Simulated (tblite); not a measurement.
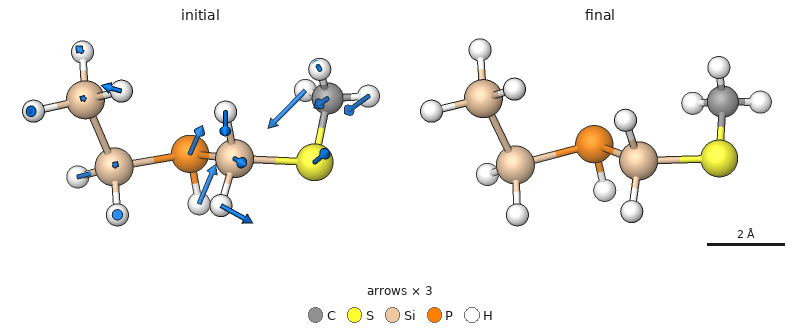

The structure of CH11PSSi3 before (left) and after (right) a relaxation, at one scale. The blue arrows give the displacements, 3 times their true length.

A ball-and-stick model, seen at a tilt.

All numbers below come from tblite, GFN2-xTB geometry optimisation, gas phase. 

What changed between the two?

The atom that moves furthest after the best rigid fit is an H atom (0.47 Å). Largest moves by element: H 0.47 Å, S 0.35 Å, P 0.35 Å, Si 0.22 Å, C 0.20 Å. Some distances before and after: H–Si 1.496 → 1.463 Å, H–P 1.400 → 1.377 Å, P–Si 2.220 → 2.241 Å, Si–Si 2.295 → 2.317 Å. Bond angles that change, for instance: P–Si–H 110.5° → 116.8°, S–Si–H 108.8° → 103.0°, P–Si–Si 114.4° → 109.1°. Among other motions, groups turn about S–Si by about 25°. The energy falls by 16.0 kJ/mol in 81 geometry steps.

Timing: the GFN2-xTB geometry optimisation behind this (17 atoms in its input) took 1.4 s (wall time) on one thread of Arm Neoverse N1, with a peak memory of 0.18 GiB. The host was shared with other jobs.
